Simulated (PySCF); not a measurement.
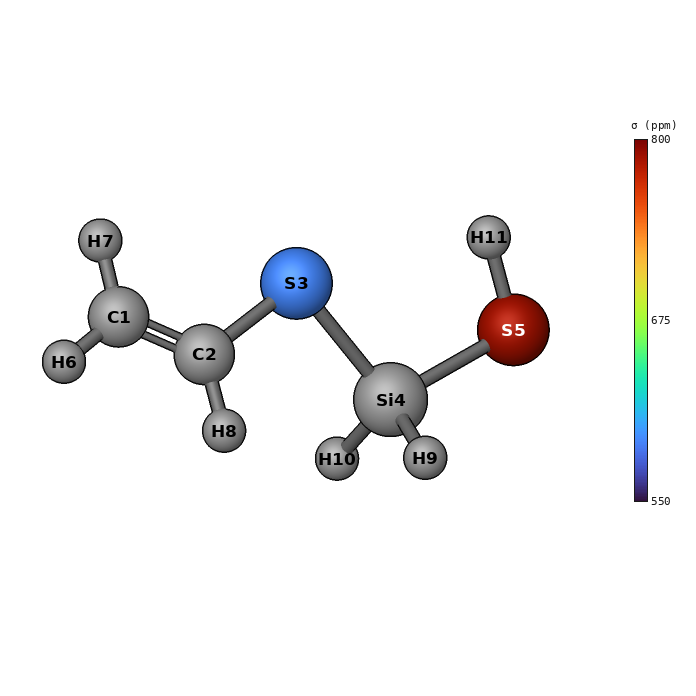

Atoms are coloured by their isotropic NMR shieldings (S only, the others grey). The geometry was computed by an optimisation with GFN2-xTB. No frequency run is at hand to confirm it as a minimum. Method: GIAO PBE0/pcSseg-1 NMR shielding, non-relativistic, gas phase (PySCF 2.14.0).

List the isotropic NMR shieldings of the S atoms.

```csv
atom,σ (ppm)
S3,592.1
S5,787.0
```

The geometry is semi-empirical. Around Si such bond lengths and angles can be off by a tenth of an ångström or more and by several degrees, and values that hang on the shape move with them.

The PBE0/pcSseg-1 NMR shielding run behind this (11 atoms in its input) took 23 s of wall time on one thread of Arm Neoverse N1, with a peak memory of 0.67 GiB. The host was shared, so the time is rough.
